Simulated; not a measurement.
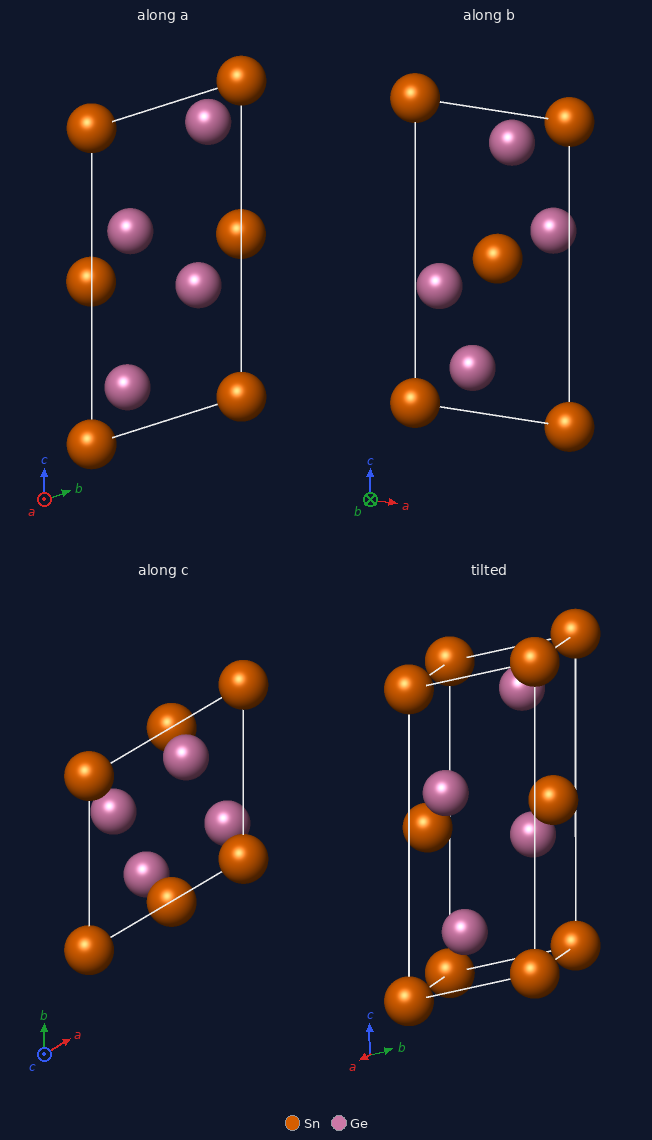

Spheres-only representation of a periodic structure, projected along the a axis, along the b axis, along the c axis and slightly off an axis. One unit cell is framed, with atoms on its boundary repeated.

Lattice parameters: a = 4.683 Å, b = 4.716 Å, c = 8.258 Å, α = 74.69°, β = 89.94°, γ = 60.58°. Put a along x and b in the xy plane.

Q: Reconstruct the structure as a POSCAR file, with free fractional coordinates to two decimals.

A:
```
Sn Ge
1.0
     4.683    0.000    0.000
     2.316    4.108    0.000
     0.008    2.498    7.871
Sn Ge
2 4
Direct
  0.00 0.00 0.00
  0.53 0.00 0.52
  0.90 0.26 0.64
  0.37 0.24 0.14
  0.63 0.78 0.90
  0.16 0.71 0.40
```

Origin of the cell: a structure type filled with these elements by a generator (whether the compound takes this form wasn't checked). Earlier steps of the study, as a rule a relaxation of our own, may have changed the cell and positions, so they can lie some per cent off the listed ones. It was set up as input for a calculation with the program.

The PBE cell relaxation behind this (6 atoms in its input) was stopped at its time limit after 9.7 min of wall time on one thread of Intel Xeon at 2.5 GHz (Skylake/Cascade Lake), with a peak memory of 0.84 GiB. The host was shared with other jobs. The program was a development build.
